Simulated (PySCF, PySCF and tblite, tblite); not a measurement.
# C7H12O: conformers and averaged spectra, part 4 of 4

PySCF and tblite. Atoms count from 0. The steps go on from the part before.

### Step 19. Couplings, conformer 4: B3LYP/pcSseg-1+pcJ-1

What the job is given:

```
{"job": {"xc": "B3LYP", "basis": {"default": "pcSseg-1", "H": "pcJ-1"}, "nuclei": ["H", "F", "P", "Si", "B"], "kind": "j"}, "charge": 0, "multiplicity": 1}
C      3.007068    -0.074896    -0.054415
C      1.717635    -0.084817     0.283903
C      0.598240    -0.318275    -0.695401
C     -0.300818     0.910693    -0.875656
C     -1.211172     1.125908     0.328251
C     -1.970964    -0.160371     0.630043
C     -0.999226    -1.321436     0.766353
O     -0.173325    -1.460449    -0.363136
H      3.325810    -0.256535    -1.086814
H      3.794136     0.115396     0.680163
H      1.443564     0.100684     1.329120
H      1.055006    -0.564748    -1.666921
H     -0.923061     0.742316    -1.771054
H      0.323191     1.796219    -1.074133
H     -1.906359     1.959146     0.139055
H     -0.613015     1.418499     1.209598
H     -2.670521    -0.377851    -0.195572
H     -2.572027    -0.066862     1.549179
H     -1.534873    -2.277190     0.867793
H     -0.394439    -1.194751     1.687693
```

Standard output:

```text
coarse grid: 16128 points
cycle   1  E = -348.9653711971  dE =  8.782e-01  |g| = 6.879e-01  |ddm| = 3.483e+00
cycle   2  E = -348.8683400797  dE =  9.703e-02  |g| = 1.000e+00  |ddm| = 1.645e+00
cycle   3  E = -349.0624198435  dE = -1.941e-01  |g| = 1.390e-01  |ddm| = 1.153e+00
cycle   4  E = -349.0658742284  dE = -3.454e-03  |g| = 4.352e-02  |ddm| = 1.394e-01
cycle   5  E = -349.0662899303  dE = -4.157e-04  |g| = 1.182e-02  |ddm| = 4.353e-02
cycle   6  E = -349.0663144845  dE = -2.455e-05  |g| = 5.533e-03  |ddm| = 1.273e-02
cycle   7  E = -349.0663219475  dE = -7.463e-06  |g| = 1.001e-03  |ddm| = 4.832e-03
final grid: 154128 points
cycle   8  E = -349.1448748080  dE = -6.213e-05  |g| = 8.474e-03  |ddm| = 3.757e-02
cycle   9  E = -349.1448564642  dE =  1.834e-05  |g| = 1.260e-02  |ddm| = 1.634e-02
cycle  10  E = -349.1448909389  dE = -3.447e-05  |g| = 1.561e-03  |ddm| = 1.045e-02
cycle  11  E = -349.1448914623  dE = -5.233e-07  |g| = 3.573e-04  |ddm| = 1.492e-03
cycle  12  E = -349.1448914879  dE = -2.563e-08  |g| = 1.536e-04  |ddm| = 3.489e-04
cycle  13  E = -349.1448914930  dE = -5.114e-09  |g| = 5.004e-05  |ddm| = 1.612e-04
cycle  14  E = -349.1448914935  dE = -5.226e-10  |g| = 1.045e-05  |ddm| = 5.565e-05
converged SCF energy = -349.1448914935

Indirect spin-spin couplings (Hz)
  i      j    bonds     total        FC       PSO       DSO        SD
  8 H    9 H    2      2.273     2.415     3.221    -3.364         -
  8 H   10 H    3     17.571    18.461     2.133    -3.024         -
  8 H   11 H    4     -0.415    -0.690    -1.746     2.022         -
  8 H   12 H    5     -0.363    -0.266     0.456    -0.552         -
  8 H   17 H    7     -0.165    -0.001     0.806    -0.970         -
  9 H   10 H    3     11.355    11.789    -0.057    -0.376         -
  9 H   11 H    4     -0.585    -0.285     1.188    -1.488         -
  9 H   12 H    5     -0.287    -0.084     1.049    -1.252         -
  9 H   13 H    5     -0.251    -0.128     0.418    -0.541         -
  9 H   16 H    7     -0.153     0.010     0.815    -0.979         -
 10 H   11 H    3     11.035    11.455     2.157    -2.577         -
 10 H   12 H    4     -0.432    -0.191     1.413    -1.654         -
 10 H   15 H    5      0.457     0.027    -2.230     2.660         -
 10 H   18 H    5     -0.168    -0.043     0.725    -0.850         -
 10 H   19 H    5      0.247    -0.249    -2.562     3.057         -
 11 H   12 H    3      6.697     6.609    -0.488     0.576         -
 11 H   13 H    3      1.474     1.503     0.162    -0.191         -
 11 H   14 H    4      0.463     0.665     1.411    -1.613         -
 11 H   15 H    4     -0.828    -0.568     1.360    -1.621         -
 11 H   17 H    5      0.784     1.067     1.510    -1.793         -
 11 H   18 H    4     -0.712    -0.452     1.612    -1.871         -
 11 H   19 H    4     -0.954    -0.648     1.562    -1.869         -
 12 H   13 H    2    -14.752   -14.777     1.789    -1.764         -
 12 H   14 H    3      4.689     4.722     0.020    -0.054         -
 12 H   15 H    3     15.170    15.532     2.177    -2.539         -
 12 H   17 H    4     -0.605    -0.389     1.276    -1.492         -
 12 H   19 H    5     -0.298    -0.021     1.335    -1.612         -
 13 H   14 H    3      3.289     3.380     0.251    -0.342         -
 13 H   15 H    3      4.183     4.205    -0.024     0.003         -
 13 H   16 H    4     -0.600    -0.389     1.251    -1.462         -
 13 H   17 H    4      1.486     1.704     1.470    -1.687         -
 13 H   18 H    5      0.678     0.968     1.556    -1.846         -
 13 H   19 H    5     -0.245    -0.041     0.951    -1.155         -
 14 H   15 H    2    -14.976   -14.994     1.780    -1.762         -
 14 H   16 H    3      4.471     4.514     0.067    -0.110         -
 14 H   17 H    3      3.161     3.277     0.344    -0.460         -
 14 H   18 H    4      1.628     1.853     1.496    -1.721         -
 14 H   19 H    4     -0.736    -0.524     1.257    -1.468         -
 15 H   16 H    3     14.494    14.861     2.200    -2.567         -
 15 H   17 H    3      4.304     4.330     0.020    -0.046         -
 15 H   18 H    4     -0.595    -0.346     1.282    -1.531         -
 16 H   17 H    2    -14.469   -14.473     1.905    -1.901         -
 16 H   18 H    3      5.584     5.607    -0.034     0.011         -
 16 H   19 H    3     13.665    14.064     2.162    -2.561         -
 17 H   18 H    3      1.670     1.752     0.302    -0.384         -
 17 H   19 H    3      2.740     2.722    -0.058     0.075         -
 18 H   19 H    2    -13.631   -13.562     1.566    -1.636         -
```

Run time: 27 s. Hardware: 1 thread of AMD EPYC 9R45, shared host; peak memory 1.2 GiB.

This run: HOMO -6.90 eV, LUMO -0.06 eV; dipole 1.49 D.

### Step 20. Boltzmann average: properties at PBE0/pcSseg-1

What the job is given:

```
{"job": {"study": "conf", "smiles": "C=C[C@@H]1CCCCO1", "search": {"seed": 6281, "n_embed": 90, "ff_keep": 18, "window": 4.0, "nmax": 5, "temps": [250, 273.15, 298.15, 323.15, 373.15], "t_ref": 298.15, "order": 0.002, "geom": true}, "level": {"nmr": {"xc": "PBE0", "basis": "pcSseg-1"}, "sp": {"xc": "PBE0", "basis": "def2-TZVP"}, "j": {"xc": "B3LYP", "basis": {"default": "pcSseg-1", "H": "pcJ-1"}, "nuclei": ["H", "F", "P", "Si", "B"], "top": 4}}, "kind": "conf"}, "charge": 0, "multiplicity": 1}
C      2.895929    -0.288576     0.555072
C      2.168286     0.123570    -0.481112
C      0.685623    -0.038134    -0.598123
C     -0.026620     1.306825    -0.767936
C     -1.537218     1.110097    -0.828231
C     -2.003057     0.275149     0.359076
C     -1.178291    -0.998177     0.455118
O      0.196278    -0.723796     0.525457
H      2.420327    -0.798880     1.396242
H      3.976928    -0.131715     0.586894
H      2.643697     0.634200    -1.327439
H      0.477014    -0.644853    -1.510688
H      0.345491     1.813409    -1.673094
H      0.241739     1.940294     0.094619
H     -1.799252     0.587557    -1.766456
H     -2.056042     2.081393    -0.856142
H     -3.073003     0.023740     0.277048
H     -1.873895     0.849612     1.292313
H     -1.390852    -1.648040    -0.420983
H     -1.429503    -1.571976     1.359663
```

Standard output:

```text
conformer  sym    E(xTB)   E(DFT)   G(298.15 K)  weight  dipole/D
    1     C1      0.000    0.592    0.505   0.2944    1.448
    2     C1      0.319    0.000    0.000   0.6902    1.612
    3     C1      0.759    2.270    2.581   0.0089    1.383
    4     C1      1.385    3.162    2.762   0.0065    1.438

mean shielding (ppm) by class
class atoms           250 K   273.15 K   298.15 K   323.15 K   373.15 K
  0 C  0             63.811     63.779     63.742     63.702     63.617
  1 C  1             36.396     36.323      36.26     36.212     36.154
  2 C  2            105.567    105.495    105.434    105.389    105.336
  3 C  3            149.883    149.873    149.866    149.863    149.868
  4 C  4            158.294     158.32    158.352    158.388    158.475
  5 C  5             156.45    156.454    156.457    156.458    156.454
  6 C  6            115.246    115.289    115.343    115.404    115.545
  7 O  7            272.824     272.76     272.72    272.708    272.748
  8 H  8             25.597     25.605     25.613      25.62     25.632
  9 H  9             25.931     25.932     25.933     25.934     25.934
 10 H  10            25.323     25.318     25.312     25.306     25.294
 11 H  11            27.784     27.785     27.784     27.783     27.777
 12 H  12            29.986     29.988      29.99      29.99     29.987
 13 H  13            30.157     30.153     30.149     30.145     30.139
 14 H  14            29.916     29.915     29.915     29.914     29.912
 15 H  15            29.548      29.55     29.551     29.553     29.557
 16 H  16            30.134     30.133     30.132      30.13     30.124
 17 H  17            29.805     29.807      29.81     29.812     29.818
 18 H  18            27.941     27.942     27.943     27.943     27.943
 19 H  19            27.303     27.306     27.308     27.311     27.316
```

The search (ETKDG and KDG, MMFF94s, GFN2-xTB) embedded 90 structures, kept 16 distinct ones after the force field and 13 after xTB; 4 were carried on (window 4.0 kcal/mol at the search's own energies). Energies: PBE0/def2-TZVP with D3(BJ).

Conformer by conformer (298 K):

| no. | group | mirror pair | ΔE xTB | ΔE DFT | ΔG | weight (%) | μ (D) | C0–C1–C2–O7 (°) | A, B, C (GHz) |
| --- | --- | --- | --- | --- | --- | --- | --- | --- | --- |
| 1 | C1 | no | 0.00 | 0.59 | 0.51 | 29.4 | 1.45 | 134 | 4.30, 1.40, 1.15 |
| 2 | C1 | no | 0.32 | 0.00 | 0.00 | 69.0 | 1.61 | -2 | 4.10, 1.53, 1.21 |
| 3 | C1 | no | 0.76 | 2.27 | 2.58 | 0.9 | 1.38 | 17 | 3.19, 1.81, 1.51 |
| 4 | C1 | no | 1.39 | 3.16 | 2.76 | 0.7 | 1.44 | 120 | 3.61, 1.57, 1.34 |

Energies in kcal/mol. ΔG holds xTB vibrations and rotation, symmetry numbers and mirror pairs.

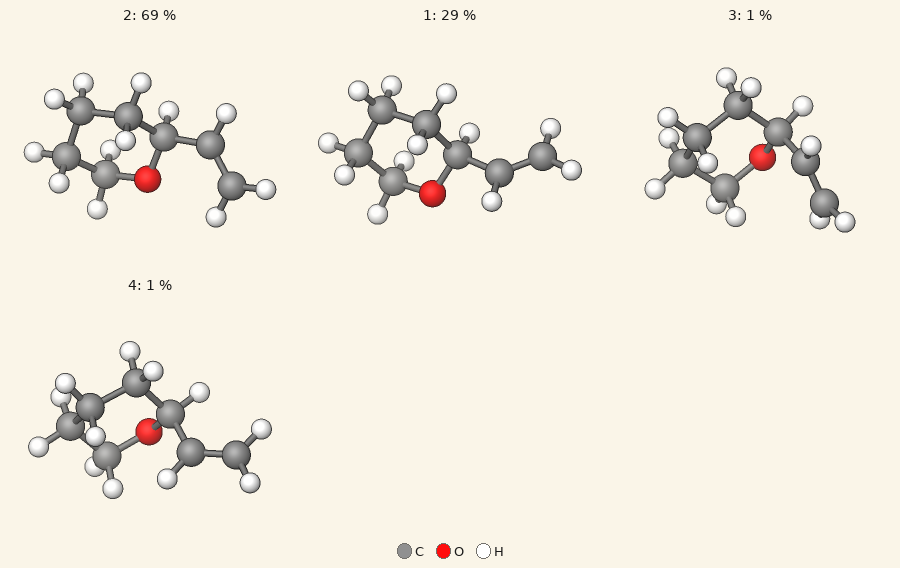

The conformers with their weights.

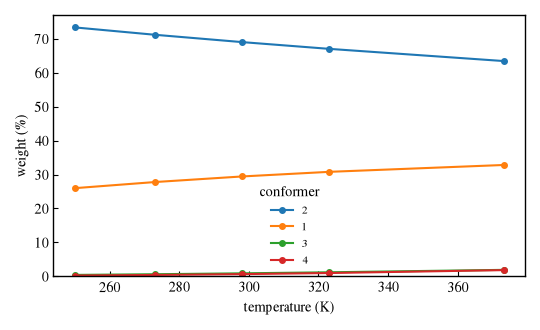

Weights against temperature.

How the weights hang on the way they are made:

| scheme | 2 | 1 | 3 | 4 | mean μ (D) |
| --- | --- | --- | --- | --- | --- |
| DFT free energy | 69 | 29 | 1 | 1 | 1.56 |
| DFT energy, symmetry counted | 72 | 26 | 2 | 0 | 1.56 |
| DFT energy alone | 72 | 26 | 2 | 0 | 1.56 |
| xTB energy, symmetry counted | 30 | 51 | 14 | 5 | 1.49 |
| xTB free energy | 28 | 55 | 8 | 9 | 1.49 |
| lowest conformer only | 100 | 0 | 0 | 0 | 1.61 |
| equal weights | 25 | 25 | 25 | 25 | 1.47 |
| conformers found from three starts alone | 0 | 100 | 0 | 0 | 1.45 |

Shifts against references run at the same level (17O H2O 334.6, 1H TMS 31.27, 13C TMS 184.4 ppm of shielding), by class of atoms, at 298 K:

| atoms | environment | no. 2 | no. 1 | no. 3 | average |
| --- | --- | --- | --- | --- | --- |
| C1 | alkene CH | 146.9 | 151.3 | 146.1 | 148.1 |
| C0 | terminal =CH2 carbon | 120.3 | 121.2 | 125.1 | 120.7 |
| C2 | allylic sp3 CH bonded to O | 77.7 | 82.2 | 73.2 | 79.0 |
| C6 | sp3 CH2 bonded to O | 69.4 | 68.7 | 60.4 | 69.1 |
| C3 | sp3 CH2 in a ring | 34.3 | 35.2 | 32.7 | 34.5 |
| C5 | sp3 CH2 in a ring | 28.1 | 27.7 | 29.0 | 28.0 |
| C4 | sp3 CH2 in a ring | 26.2 | 25.9 | 21.4 | 26.1 |
| H10 | hydrogen on an alkene CH | 5.89 | 6.10 | 5.64 | 5.95 |
| H8 | hydrogen on a terminal =CH2 carbon | 5.78 | 5.35 | 5.83 | 5.65 |
| H9 | hydrogen on a terminal =CH2 carbon | 5.37 | 5.24 | 5.71 | 5.33 |
| H19 | hydrogen on an sp3 CH2 bonded to O | 3.99 | 3.90 | 3.77 | 3.96 |
| H11 | hydrogen on an allylic sp3 CH bonded to O | 3.52 | 3.36 | 4.37 | 3.48 |
| H18 | hydrogen on an sp3 CH2 bonded to O | 3.35 | 3.26 | 3.37 | 3.32 |
| H15 | hydrogen on an sp3 CH2 in a ring | 1.73 | 1.70 | 1.41 | 1.72 |
| H17 | hydrogen on an sp3 CH2 in a ring | 1.48 | 1.43 | 1.15 | 1.46 |
| H14 | hydrogen on an sp3 CH2 in a ring | 1.34 | 1.37 | 1.39 | 1.35 |
| H12 | hydrogen on an sp3 CH2 in a ring | 1.33 | 1.12 | 1.74 | 1.28 |
| H16 | hydrogen on an sp3 CH2 in a ring | 1.14 | 1.10 | 1.54 | 1.13 |
| H13 | hydrogen on an sp3 CH2 in a ring | 1.06 | 1.24 | 1.30 | 1.12 |
| O7 | ether oxygen | 60.3 | 66.3 | 38.4 | 61.8 |

Couplings (Hz, B3LYP/pcSseg-1+pcJ-1; one pair named for each class, the eight largest averages at most for each number of bonds), from conformers that hold 100 % of the weight:

| pair | bonds | no. 2 | no. 1 | no. 3 | average |
| --- | --- | --- | --- | --- | --- |
| H14–H15 | 2 | -14.7 | -14.7 | -14.5 | -14.7 |
| H12–H13 | 2 | -14.7 | -14.7 | -14.6 | -14.7 |
| H16–H17 | 2 | -14.7 | -14.6 | -14.4 | -14.6 |
| H18–H19 | 2 | -13.0 | -13.1 | -12.9 | -13.0 |
| H8–H9 | 2 | 2.8 | 1.8 | 2.6 | 2.5 |
| H8–H10 | 3 | 17.9 | 18.3 | 18.4 | 18.0 |
| H13–H14 | 3 | 14.3 | 14.3 | 3.5 | 14.2 |
| H14–H17 | 3 | 14.2 | 14.2 | 3.4 | 14.0 |
| H17–H18 | 3 | 13.2 | 13.2 | 1.7 | 13.0 |
| H9–H10 | 3 | 11.9 | 11.7 | 12.0 | 11.8 |
| H11–H13 | 3 | 12.1 | 11.8 | 1.6 | 11.8 |
| H17–H19 | 3 | 5.2 | 5.2 | 2.9 | 5.2 |
| H10–H11 | 3 | 3.2 | 8.8 | 2.2 | 4.8 |
| H9–H11 | 4 | -3.3 | -0.8 | -4.3 | -2.6 |
| H8–H11 | 4 | -3.3 | -0.7 | -4.0 | -2.5 |
| H15–H19 | 4 | 1.7 | 1.7 | 0.0 | 1.7 |
| H12–H16 | 4 | 1.3 | 1.4 | 0.0 | 1.3 |
| H11–H15 | 4 | -0.7 | -0.8 | -0.9 | -0.7 |
| H11–H19 | 4 | -0.7 | -0.7 | -1.1 | -0.7 |
| H15–H18 | 4 | -0.7 | -0.7 | -0.6 | -0.7 |
| H12–H17 | 4 | -0.7 | -0.7 | -0.6 | -0.7 |

Effective distances for nuclear Overhauser effects, ⟨r⁻⁶⟩^(−1/6) as a mean over all pairs of two classes, so longer than the nearest pair where a class holds remote atoms (Å): H12···H13 1.77; H14···H15 1.77; H16···H17 1.77; H18···H19 1.78; H8···H9 1.87; H11···H18 2.40; H9···H10 2.46; H11···H12 2.46.

### Step 21. Outcome

The summary covers parts 1 to 4.

| quantity | value |
| --- | --- |
| conformers | 4; the first in weight is no. 2 (C1), 69 % at 298 K |
| root-mean-square dipole | 1.56 D |
| averaged 13C shifts (PBE0/pcSseg-1) | 148.1, 120.7, 79.0, 69.1, 34.5, 28.0, 26.1 ppm |
| averaged 1H shifts (PBE0/pcSseg-1) | 5.95, 5.65, 5.33, 3.96, 3.48, 3.32, 1.72, 1.46, 1.35, 1.28, 1.13, 1.12 ppm |

Conformer 2 leads with 69 % at 298 K, and its share goes from 73 % at 250 K to 63 % at 373 K. xTB puts no. 1 lowest, DFT no. 2. Among conformers over 5 %, C2 differs by 4.5 ppm, while the average moves by 0.2 ppm from 250 to 373 K. Among vicinal couplings, H17–H18 differs most between the conformers listed (13.2 for no. 2, 13.2 for no. 1, 1.7 for no. 3; average 13.0 Hz).
